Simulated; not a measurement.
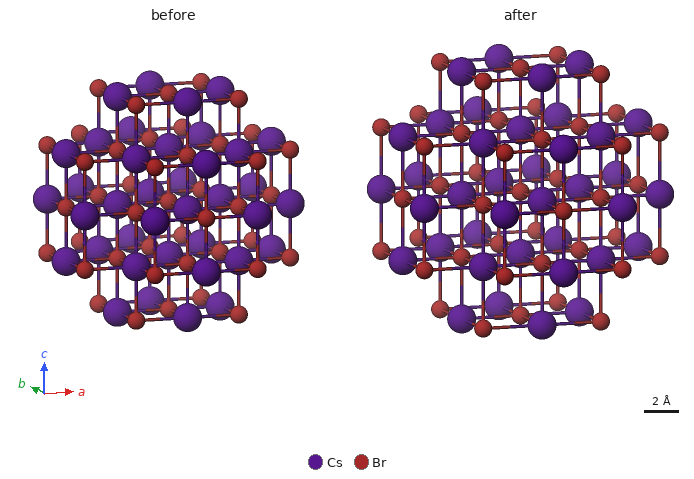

The structure of solid CsBr (a generated structure, set up in Fm-3m) before (left) and after (right) a relaxation, at one scale.

A ball-and-stick model of the conventional cell (4 times the calculation's cell), seen slightly off an axis. Lengths and directions refer to the drawn axes.

Case: cell and atoms relaxed from a first guess.

Method: DFT, PBE, PAW with the program's default frozen-core files, scalar-relativistic. Set-up: plane-wave cutoff 420 eV; k-point mesh 10 × 10 × 10; occupations fermi dirac; smearing width 0.03 eV; no spin polarisation; cell and atoms relaxed; force threshold 0.005 eV/Å; at most 80 steps.

**Summarise the run.**

The energy falls by 0.870 eV per cell of the calculation in 6 accepted moves (8 points after the start). All forces vanish by symmetry, so only the cell relaxes. The pressure goes from 12.43 to 0.03 GPa. The SCF was repeated twice at an unchanged geometry on a basis and grid sized afresh for the cell, which shifted the energy by 9.2 meV per cell of the calculation at most. The atoms keep their places relative to the cell (all moves are under 0.005 Å). Cell: a = b = c 6.439 → 7.384 Å (+14.7 %). Volume +50.8 %. Among the contacts that change: Br–Cs 3.220 → 3.692 Å. The space group stays Fm-3m (No. 225). The run took of the order of 21 core-seconds on a shared host.
